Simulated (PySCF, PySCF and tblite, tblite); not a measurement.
**C4H4F5P: a path driven as rotation about a bond, and NMR exchange**

Aim: the barrier and rate of rotation about a bond in C4H4F5P (`C/C=P\C(F)(F)C(F)(F)F`), and what it does to NMR lines.

Programs: PySCF 2.14.0 with density-fitted response routines of our own, and tblite 0.8.0. All values are computed, except where a source is named. Atoms count from 0 throughout.

### 1 The starting structure

14 atoms, charge 0, multiplicity 1; geometry from: force field or distance geometry start.

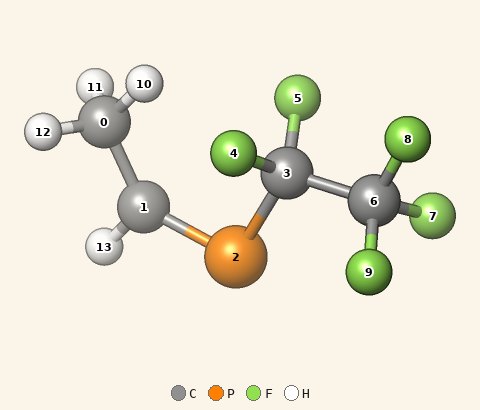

The starting geometry (carbon grey, phosphorus orange, fluorine green, hydrogen white), atoms numbered.

### 2 GFN2-xTB relaxation, start minimum

Job settings and geometry (Å):

```
{"job": {"xc": "GFN2-xTB", "basis": "xTB", "kind": "relax"}, "charge": 0, "multiplicity": 1}
C      2.229300     0.251300     0.550200
C      1.611400    -0.970500    -0.067800
P      0.038900    -1.409600    -0.548300
C     -0.936300     0.193400    -0.127100
F     -0.393800     1.259600    -0.766100
F     -0.802500     0.474300     1.212100
C     -2.441300     0.103500    -0.462900
F     -3.065100    -0.892300     0.217200
F     -3.083300     1.248600    -0.134200
F     -2.669300    -0.109200    -1.777400
H      1.492100     1.047000     0.716000
H      2.675300    -0.023000     1.507200
H      3.003500     0.621700    -0.103000
H      2.340300    -1.795500    -0.238300
```

On the command line:

```sh
OMP_NUM_THREADS=1 python ens_run.py task.json out
```

This one command runs the whole study; its stages follow in the order run.

Standard output:

```text
step      E/eV     max force
  0    -999.71417    1.066
  1    -999.77603    0.416
  2    -999.79022    0.347
  3    -999.79763    0.208
  4    -999.80326    0.195
  5    -999.80727    0.162
  6    -999.81149    0.138
  7    -999.81458    0.134
  8    -999.81693    0.134
  9    -999.81939    0.127
 10    -999.82283    0.156
 11    -999.82707    0.210
 12    -999.83099    0.203
 13    -999.83365    0.144
 14    -999.83535    0.117
 15    -999.83652    0.082
 16    -999.83736    0.079
 17    -999.83807    0.083
 18    -999.83877    0.075
 19    -999.83937    0.064
 20    -999.83973    0.044
 21    -999.83990    0.038
 22    -999.84002    0.032
 23    -999.84016    0.034
 24    -999.84032    0.044
 25    -999.84052    0.048
 26    -999.84076    0.053
 27    -999.84102    0.042
 28    -999.84120    0.035
 29    -999.84130    0.026
 30    -999.84136    0.022
 31    -999.84142    0.023
 32    -999.84151    0.027
 33    -999.84160    0.027
 34    -999.84169    0.028
 35    -999.84177    0.021
 36    -999.84182    0.017
 37    -999.84184    0.010
 38    -999.84185    0.004
 39    -999.84185    0.003
 40    -999.84185    0.003
```

Relaxing gained 0.128 eV and moved the atoms by 0.10 Å on average (rms).

### 3 Relaxed scan, rotation

Job settings and geometry (Å):

```
{"job": {"xc": "GFN2-xTB", "basis": "xTB", "coordinate": [["t", [3, 2, 1, 0], 0.5], ["t", [3, 2, 1, 13], 0.5]], "kind": "drive"}, "charge": 0, "multiplicity": 1}
C      2.183511     0.215761     0.529550
C      1.559637    -0.985082    -0.075699
P     -0.004409    -1.348922    -0.539353
C     -0.913760     0.279370    -0.077367
F     -0.423720     1.357992    -0.739204
F     -0.827227     0.570110     1.245382
C     -2.392162     0.105176    -0.446915
F     -2.900619    -0.938786     0.215312
F     -3.148738     1.164616    -0.182419
F     -2.501050    -0.161673    -1.752243
H      1.487410     1.027583     0.707966
H      2.648650    -0.060232     1.477169
H      2.979171     0.574954    -0.124888
H      2.252629    -1.801341    -0.259457
```

Standard output:

```text
point  coordinate     E/eV
  0    -75.900     -999.79090
  1    -61.900     -999.64045
  2    -47.900     -999.38223
  3    -33.900     -999.01235
  4    -19.700     -998.54191
  5     -4.900     -998.01077
  6      5.700     -997.57176
  7     33.900     -999.05133
  8     47.900     -999.41216
  9     61.900     -999.66948
 10     75.900     -999.82266
 11     89.900     -999.86765
```

Hardware: 1 thread of Intel Xeon 6975P-C, shared host.

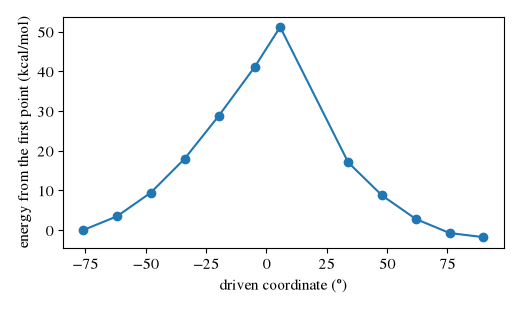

Energy along the scan.

### 4 Nudged elastic band, leg 1

Changed since step 3:

```diff
@@ -1,2 +1,2 @@
-{"job": {"xc": "GFN2-xTB", "basis": "xTB", "coordinate": [["t", [3, 2, 1, 0], 0.5], ["t", [3, 2, 1, 13], 0.5]], "kind": "drive"}, "charge": 0, "multiplicity": 1}
+{"job": {"xc": "GFN2-xTB", "basis": "xTB", "kind": "neb"}, "charge": 0, "multiplicity": 1}
 C      2.183511     0.215761     0.529550
```

Standard output:

```text
image   E - E0 / eV
  0       0.0000
  1       0.0572
  2       0.1605
  3       0.1994
  4       0.7909
  5       0.0202
  6      -0.0375
```

Hardware: 1 thread of Intel Xeon 6975P-C, shared host.

The run did not converge, so its numbers are no properties of the molecule.

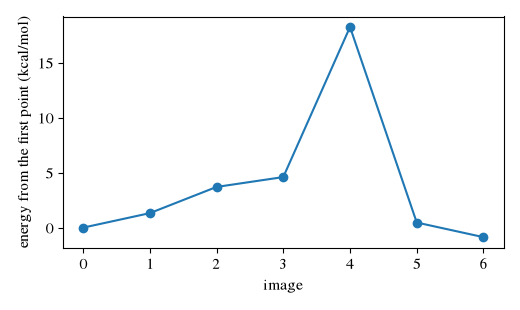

Energy along the band.

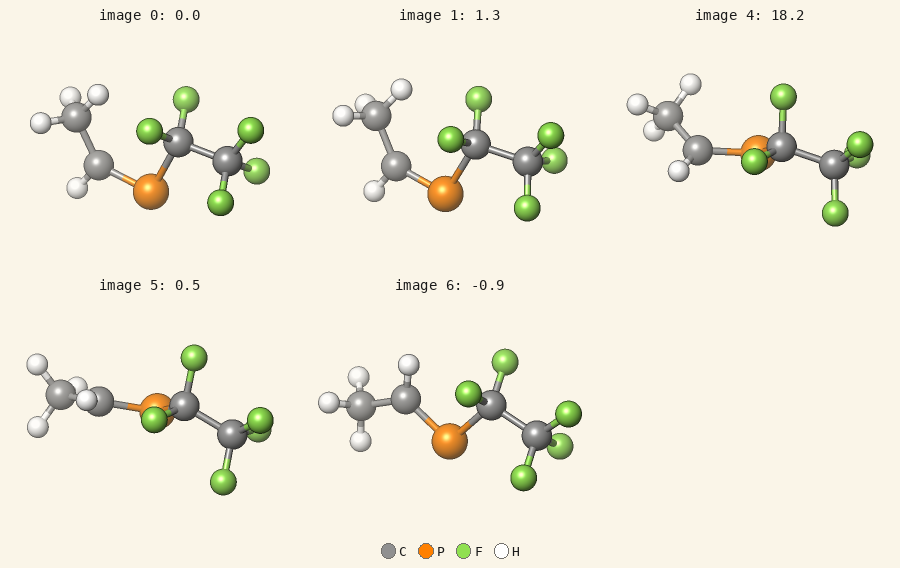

Images along the band, with energies in kcal/mol.

### 5 Saddle search, leg 1

Job settings and geometry (Å):

```
{"job": {"xc": "GFN2-xTB", "basis": "xTB", "kind": "saddle"}, "charge": 0, "multiplicity": 1}
C      2.584026    -0.085226     0.950863
C      1.559957    -0.294012    -0.072993
P     -0.038650    -1.151084    -0.111154
C     -1.131523     0.422441    -0.397439
F     -0.735400     0.906077    -1.590838
F     -1.035819     1.469389     0.485096
C     -2.592683    -0.028700    -0.449347
F     -2.884612    -0.683579     0.683923
F     -3.467161     0.965229    -0.571360
F     -2.779707    -0.874336    -1.458850
H      2.141579     0.283003     1.876031
H      3.095898    -1.037537     1.128660
H      3.314141     0.643418     0.599764
H      1.969952    -0.535082    -1.072358
```

Standard output:

```text
step      E/eV     max force
  0    -997.57176   1.9155
  1    -997.68817   1.1522
  2    -997.77244   0.4732
  3    -997.80374   0.2384
  4    -997.81776   0.4182
  5    -997.81189   0.0986
  6    -997.81647   0.0522
  7    -997.82026   0.1040
  8    -997.81877   0.0296
  9    -997.82068   0.0379
 10    -997.82168   0.0536
 11    -997.82256   0.0364
 12    -997.82325   0.0965
 13    -997.82301   0.0223
 14    -997.82348   0.0385
 15    -997.82393   0.0433
 16    -997.82436   0.0281
 17    -997.82470   0.0626
 18    -997.82458   0.0167
 19    -997.82482   0.0249
 20    -997.82500   0.0306
 21    -997.82517   0.0219
 22    -997.82528   0.0315
 23    -997.82535   0.0088
 24    -997.82530   0.0489
 25    -997.82538   0.0090
 26    -997.82538   0.0052
 27    -997.82539   0.0014
lowest wavenumbers (cm-1): -1542.2 31.6 37.6 61.4 96.7 134.3
```

Point group C1; 1 imaginary mode, 1542i cm⁻¹, carried by H13. Steps downhill from it reached both ends.

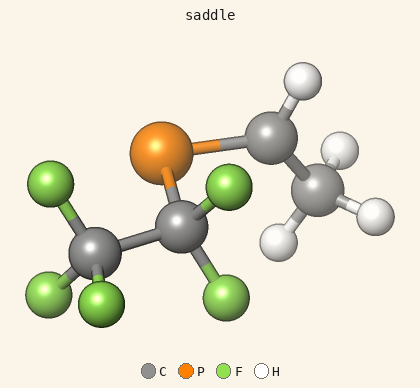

The saddle point.

### 6 Shieldings, start: CAM-B3LYP/pcSseg-1 in acetonitrile

Job settings and geometry (Å):

```
{"job": {"kind": "nmr", "xc": "CAM-B3LYP", "basis": "pcSseg-1", "solvent": "acetonitrile", "pop": false}, "charge": 0, "multiplicity": 1}
C      2.183511     0.215761     0.529550
C      1.559637    -0.985082    -0.075699
P     -0.004409    -1.348922    -0.539353
C     -0.913760     0.279370    -0.077367
F     -0.423720     1.357992    -0.739204
F     -0.827227     0.570110     1.245382
C     -2.392162     0.105176    -0.446915
F     -2.900619    -0.938786     0.215312
F     -3.148738     1.164616    -0.182419
F     -2.501050    -0.161673    -1.752243
H      1.487410     1.027583     0.707966
H      2.648650    -0.060232     1.477169
H      2.979171     0.574954    -0.124888
H      2.252629    -1.801341    -0.259457
```

Standard output:

```text
coarse grid: 13880 points
cycle   1  E = -994.7719432459  dE =  1.692e+00  |g| = 1.220e+00  |ddm| = 3.399e+00
cycle   2  E = -994.6019183997  dE =  1.700e-01  |g| = 1.693e+00  |ddm| = 1.413e+00
cycle   3  E = -995.0331255596  dE = -4.312e-01  |g| = 6.797e-02  |ddm| = 7.800e-01
cycle   4  E = -995.0338004361  dE = -6.749e-04  |g| = 4.114e-02  |ddm| = 7.853e-02
cycle   5  E = -995.0341225805  dE = -3.221e-04  |g| = 1.250e-02  |ddm| = 3.793e-02
cycle   6  E = -995.0341537528  dE = -3.117e-05  |g| = 2.880e-03  |ddm| = 1.175e-02
cycle   7  E = -995.0341559759  dE = -2.223e-06  |g| = 7.444e-04  |ddm| = 4.156e-03
final grid: 136272 points
cycle   8  E = -995.1276137024  dE = -3.889e-05  |g| = 6.404e-03  |ddm| = 1.807e-02
cycle   9  E = -995.1276116297  dE =  2.073e-06  |g| = 7.582e-03  |ddm| = 7.336e-03
cycle  10  E = -995.1276204784  dE = -8.849e-06  |g| = 4.376e-04  |ddm| = 3.659e-03
cycle  11  E = -995.1276205146  dE = -3.624e-08  |g| = 1.829e-04  |ddm| = 5.059e-04
cycle  12  E = -995.1276205221  dE = -7.474e-09  |g| = 3.521e-05  |ddm| = 1.802e-04
cycle  13  E = -995.1276205225  dE = -3.779e-10  |g| = 1.309e-05  |ddm| = 5.693e-05
converged SCF energy = -995.1276205225

GIAO shielding tensors (ppm)
atom      isotropic    diamagn.    paramagn.     s11        s22        s33       span
  0 C      158.074     248.062     -89.988    134.463    166.262    173.496     39.033
  1 C      -38.878     260.962    -299.840   -276.486     -5.837    165.690    442.175
  2 P       43.452     967.855    -924.403   -288.588    117.358    301.585    590.172
  3 C       54.366     246.961    -192.596     42.106     56.623     64.368     22.263
  4 F      304.707     477.676    -172.969    207.404    334.507    372.211    164.807
  5 F      304.670     477.692    -173.022    207.267    334.483    372.260    164.993
  6 C       53.498     244.567    -191.069     46.685     53.319     60.490     13.805
  7 F      263.789     472.839    -209.050    185.519    263.257    342.591    157.072
  8 F      281.351     469.331    -187.980    201.477    287.076    355.501    154.024
  9 F      263.747     472.830    -209.083    185.495    263.161    342.587    157.092
 10 H       28.263      32.445      -4.182     23.486     28.382     32.920      9.434
 11 H       29.204      28.002       1.203     25.769     26.348     35.496      9.727
 12 H       29.206      27.992       1.214     25.758     26.361     35.499      9.741
 13 H       21.910      29.520      -7.610     15.558     22.832     27.340     11.782
```

Wall time 34 s (1 thread of Intel Xeon 6975P-C, shared host); peak memory 1 GiB.

Key values: HOMO -8.87 eV, LUMO -0.79 eV; dipole 3.76 D.

(Continued in part 2 of 2.)
